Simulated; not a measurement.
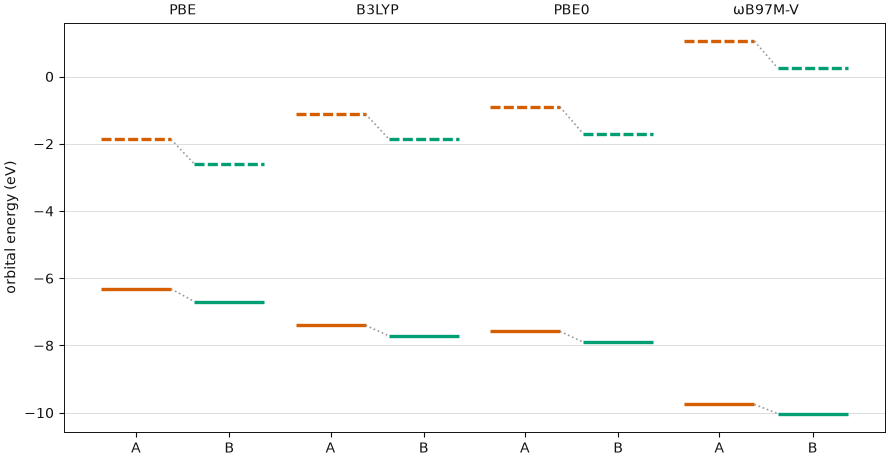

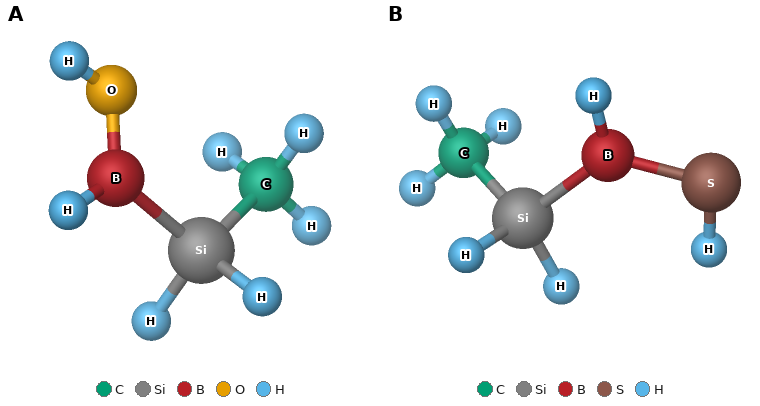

One change: A, CH₇BOSi (SMILES C[SiH2]BO), becomes B, CH₇BSSi (SMILES C[SiH2]BS). OH on B is replaced by SH. HOMO (solid) and LUMO (dashed) computed in def2-TZVPP at PBE0-D4/def2-TZVP geometries, both minima by their frequencies, gas phase. Empty levels above zero depend strongly on the basis.

Q: What does the change do to HOMO and LUMO?

A: PBE: the HOMO falls by 0.38 eV, the LUMO falls by 0.73 eV, and the separation goes from 4.45 to 4.09 eV. B3LYP: the HOMO falls by 0.31 eV, the LUMO falls by 0.75 eV, and the separation goes from 6.29 to 5.85 eV. PBE0: the HOMO falls by 0.32 eV, the LUMO falls by 0.80 eV, and the separation goes from 6.68 to 6.20 eV. ωB97M-V: the HOMO falls by 0.27 eV, the LUMO falls by 0.81 eV, and the separation goes from 10.81 to 10.28 eV.

Q: Do the functionals agree on the effect?

A: They agree on the direction for both levels; the HOMO shift lies between −0.38 and −0.27 eV and the LUMO shift between −0.81 and −0.73 eV, while the separations themselves differ by up to 6.4 eV between functionals.

Known limits of this run: one conformer of each flexible molecule.
